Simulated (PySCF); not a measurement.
| atom | x (Å) | y (Å) | z (Å) |
| --- | --- | --- | --- |
| C | -1.4848 | 0.3746 | 0.0571 |
| O | -0.6212 | -0.1736 | 1.0262 |
| C | 0.7337 | 0.0977 | 0.7813 |
| C | 1.3185 | -0.7276 | -0.3414 |
| O | 2.3398 | -0.4813 | -0.9155 |
| H | -1.3918 | 1.4668 | 0.0225 |
| H | -2.4940 | 0.1060 | 0.3611 |
| H | -1.2846 | -0.0277 | -0.9423 |
| H | 1.2709 | -0.1759 | 1.6974 |
| H | 0.9061 | 1.1678 | 0.5910 |
| H | 0.7128 | -1.6241 | -0.5785 |

Geometry: GFN2-xTB.

The calculation used PBE0/def2-SVPD, SCF density, gas phase in PySCF 2.14.0.

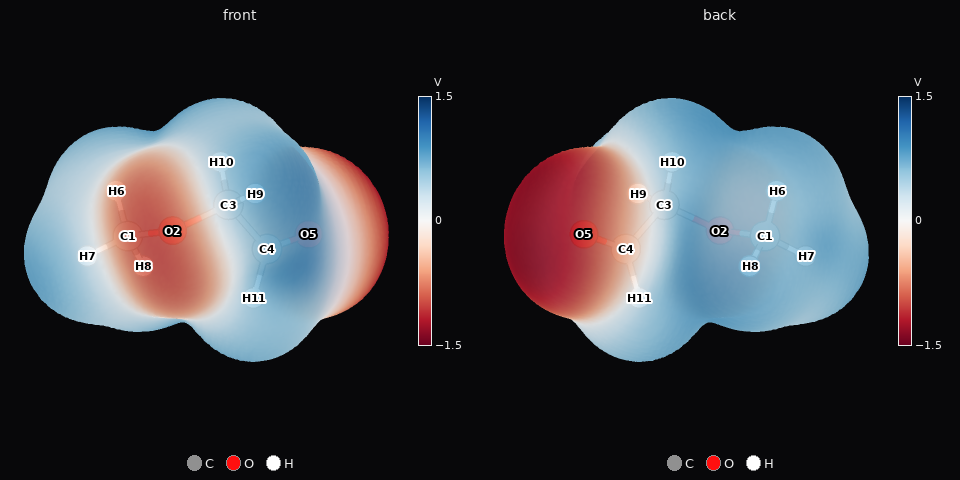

C$_{3}$H$_{6}$O$_{2}$ (SMILES COCC=O). The molecular electrostatic potential painted on the density surface at 0.001 e/bohr³, seen from the front and from behind; the colour scale runs from red (negative) to blue (positive).

Where is the surface potential most negative and most positive?

Answer. The most negative region (about −1.4 V) lies over O5, the most positive (about +0.9 V) over C4, H8 and H9. O5 is a likely acceptor of a hydrogen bond.

The TDDFT PBE0/def2-SVPD run behind this (11 atoms in its input) took 15 s of wall time on one thread of Arm Neoverse V1, with a peak memory of 0.64 GiB. The host was shared, so the time is rough.
